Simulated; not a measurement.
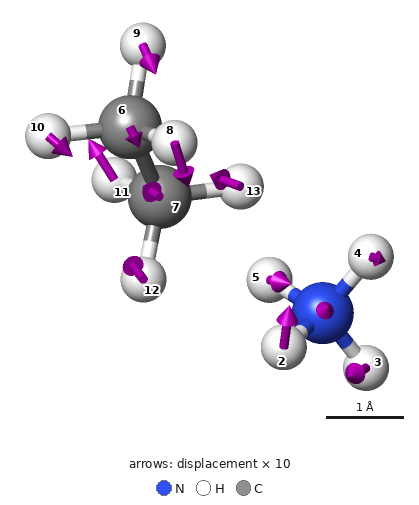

A relaxation of C2H10N (charge +1). The starting structure is drawn; purple arrows show the displacements, 10 times their true length. The two geometries are superimposed by the best rigid fit.

The picture is a ball-and-stick view, seen from a free direction.

Level of theory: RKS PBE0-D4/def2-TZVP.

The input:
```yaml
crystal:
  periodic: [false, false, false]
  atoms:
    - {symbol: N, position_ang: [0.002041, 0.051498, -1.993667]}
    - {symbol: H, position_ang: [0.824235, 0.664323, -2.144309]}
    - {symbol: H, position_ang: [0.011981, -0.713643, -2.692691]}
    - {symbol: H, position_ang: [-0.863684, 0.609820, -2.107600]}
    - {symbol: H, position_ang: [0.035610, -0.355045, -1.016503]}
    - {symbol: C, position_ang: [-0.065998, 0.701464, 1.473309]}
    - {symbol: C, position_ang: [0.061561, -0.744676, 0.991869]}
    - {symbol: H, position_ang: [-0.128326, 1.436836, 0.641408]}
    - {symbol: H, position_ang: [-0.975614, 0.838128, 2.089665]}
    - {symbol: H, position_ang: [0.802800, 0.993650, 2.093998]}
    - {symbol: H, position_ang: [0.122106, -1.459768, 1.836604]}
    - {symbol: H, position_ang: [0.999670, -0.931637, 0.416551]}
    - {symbol: H, position_ang: [-0.826382, -1.091049, 0.411266]}
basis:
  gaussian: {orbitals: def2-TZVP}
total_charge: 1
hamiltonian: {xc: pbe0, dispersion: d4}
relax: {f_tol: 0.005, max_steps: 200}
```

Command:
```bash
dft run in.yaml --threads 4 --pin off --events-out ev --progress --plain --max-ram 9574MiB
```

Atoms of which element are displaced furthest, and by how much?

Answer. Hydrogen: up to 0.070 Å, against 0.044 Å for carbon.

What happened in the run?

Answer. The largest moves after the best rigid fit, 0.070 Å, are those of H8 and H12. Largest moves by element: H 0.070 Å, C 0.044 Å, N 0.029 Å. Near-neighbour distances that change, for instance: N1–H5 1.059 → 1.036 Å, C7–H12 1.116 → 1.100 Å, C6–H10 1.107 → 1.090 Å, C6–H8 1.112 → 1.097 Å. Over 8 geometry steps the energy falls by 5.16 kJ/mol. Largest force component: 0.65 eV/Å at the start, 0.0021 eV/Å at the end.

Cost: the PBE0-D4/def2-TZVP relaxation behind this (13 atoms in its input) took 13 s of wall time on 4 threads of Arm Neoverse V2. The host was shared, so the time is rough. The program was a development build.
